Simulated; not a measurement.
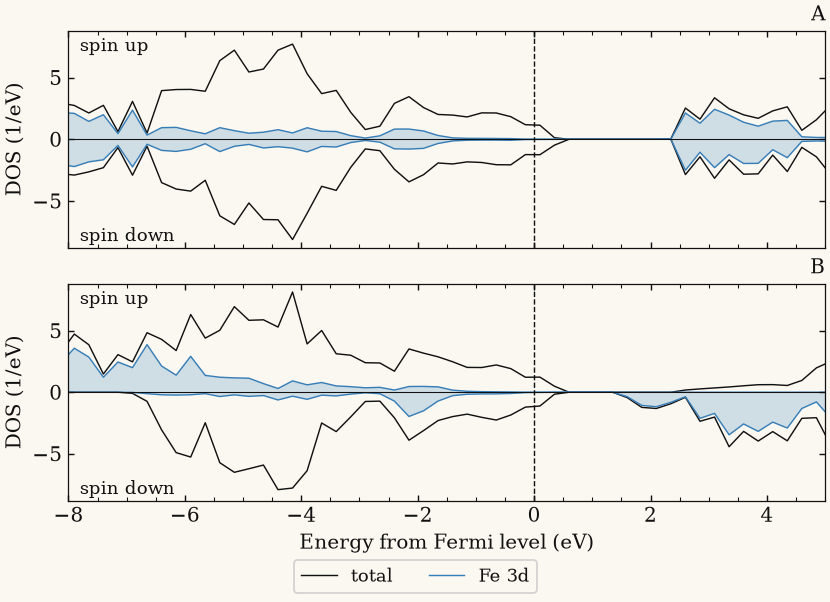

Spin-resolved densities of states of FeCuSeO, space group P1, 8 atoms in the cell, a cell with substituted atoms, cell charge −1 e, in two magnetic states on the same cell (spin down negative; each from its own Fermi level). Level of theory: DFT with r2SCAN, PAW plane waves, Ueff = 5.14 eV on Cu d; Ueff = 4.7 eV on Fe d, spin-polarised, 5×5×2 k mesh, 500 eV cutoff, Gaussian smearing of 0.094 eV.

**Which panel is which state: ferrimagnetic and ferromagnetic?**

A is ferrimagnetic (net moment 0.2 μB, local moments 7.8 μB in all, metal); B is ferromagnetic (net moment 7.8 μB, local moments 8.2 μB in all, metal). Unequal spin channels mark a net moment; equal ones mean that moments cancel or are absent.

**Which of these states is lowest in energy?**

The ferrimagnetic one; the ferromagnetic state lies 23 meV an atom higher. Other orders weren't compared here.

The structure was built from a prototype or by substitution, so it need not be a known phase. The cell carries a charge of -1 e on a uniform background.

Of two timed runs behind this (inputs of 8 atoms), the shorter needed 6.6 min of wall time and the longer 7.3 min, on one thread (processor not recorded). The program was a development build.
